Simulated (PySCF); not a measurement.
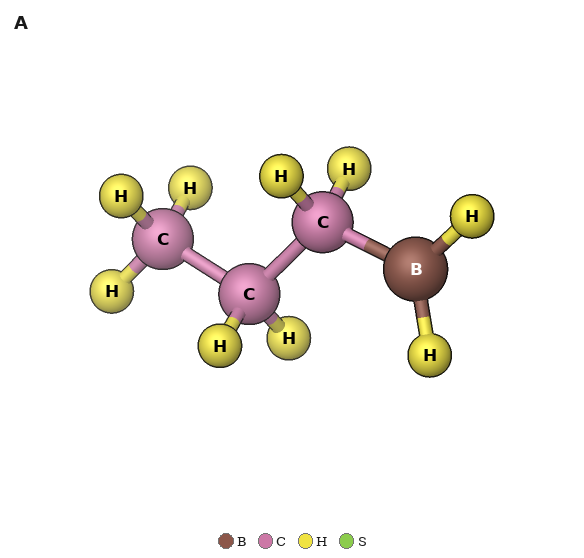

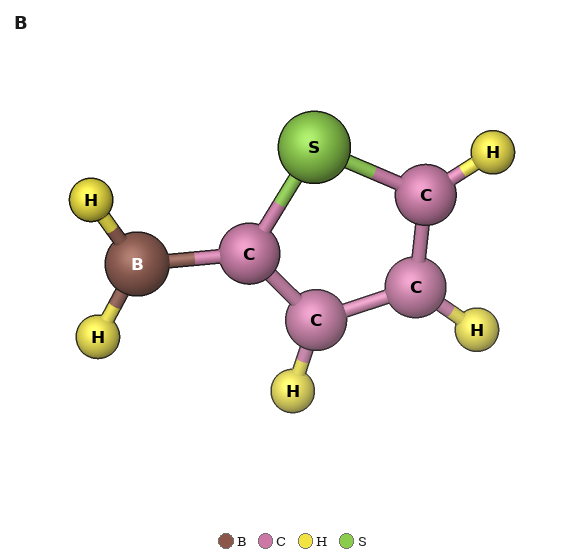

Two related species, optimised with GFN2-xTB; properties computed with PySCF 2.14.0. Both: charge 0, singlet.

Question: What are A and B?

Answer: A is C3H9B (BCCC), B is C4H5BS (Bc1cccs1).

Compare them. With ωB97X-D/def2-SVPD: dipole moment (D), HOMO–LUMO gap (eV), HOMO energy (Kohn–Sham orbital) (eV), lowest vertical singlet excitation (eV), mean static polarisability (bohr³). With GFN2-xTB: mean B–C length (Å), mean B–H length (Å).

| quantity | A | B |
| --- | --- | --- |
| dipole moment (D) | 0.51 | 1.93 |
| HOMO–LUMO gap (eV) | 11.30 | 8.88 |
| HOMO energy (Kohn–Sham orbital) (eV) | −10.60 | −9.21 |
| lowest vertical singlet excitation (eV) | 5.88 | 4.87 |
| mean static polarisability (bohr³) | 52.1 | 78.8 |
| mean B–C length (Å) | 1.567 | 1.519 |
| mean B–H length (Å) | 1.170 | 1.169 |

Each is one conformer, and no frequency run is at hand to confirm it as a minimum.

The geometry is semi-empirical. Around B such bond lengths and angles can be off by a tenth of an ångström or more and by several degrees, and values that hang on the shape move with them.

Run times: of two timed runs behind this (TDDFT wB97X-D/def2-SVPD; inputs of 11 to 13 atoms), the shorter took 24 s of wall time and the longer 39 s, on one thread of Arm Neoverse N1. The hosts were shared with other jobs.
